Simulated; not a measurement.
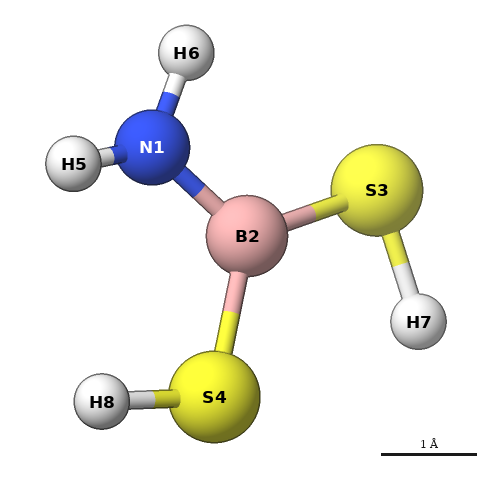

Figure made from data computed with an electronic-structure code.

Orthographic view with a scale bar. Geometry: atoms displaced at random (about 0.09 Å) from a stationary point of PBE0-D4.

Write Cartesian coordinates in Å in the frame of the picture: x to the right, y up, z towards the viewer, origin at the mean of the atomic positions.

```xyz
8
BH4NS2
N   -0.73   0.97   0.21
B    0.27   0.03  -0.07
S    1.65   0.51  -1.16
S   -0.07  -1.68   0.36
H   -1.57   0.80   0.78
H   -0.37   1.97  -0.10
H    2.09  -0.88  -1.13
H   -1.27  -1.73   1.11
```

The PBE-D4/def2-TZVPP run behind this (8 atoms in its input) took 1.4 s on 4 threads (processor not recorded). The program was a development build.
